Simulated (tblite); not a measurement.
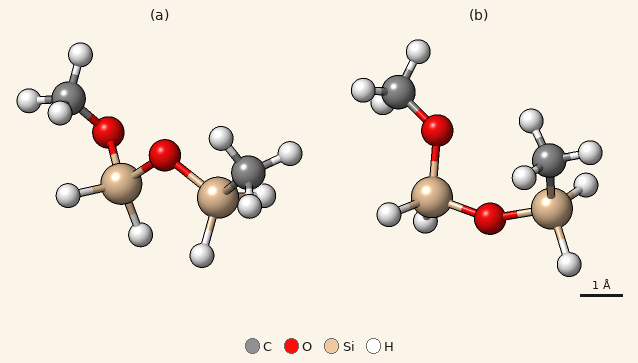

The structure of C$_{2}$H$_{10}$O$_{2}$Si$_{2}$ before (left) and after (right) a relaxation, at one scale.

The picture is a ball-and-stick view, seen from a free direction.

The calculation used GFN2-xTB geometry optimisation, gas phase (tblite). 

Question: Summarise the run.

Answer: An O atom moves most after the best rigid fit: 1.58 Å. Largest moves by element: O 1.58 Å, H 1.30 Å, C 0.61 Å, Si 0.48 Å. Near-neighbour distances that change, for instance: O–Si 1.744 → 1.620 Å, O–Si 1.701 → 1.608 Å, C–H 1.122 → 1.093 Å, C–Si 1.870 → 1.896 Å. Among the angles between lasting bonds that change: Si–O–Si 113.4° → 152.5°, C–O–Si 104.9° → 128.5°, O–Si–H 113.9° → 102.3°. Among other motions, groups turn about O–Si by about 145°, O–Si by about 135°, O–Si by about 95°. After 127 geometry steps the energy has fallen by 30.5 kcal/mol.

The GFN2-xTB geometry optimisation behind this (16 atoms in its input) took 1.2 s on one thread of Intel Xeon Platinum 8488C, with a peak memory of 0.18 GiB. The host was shared, so the time is rough.
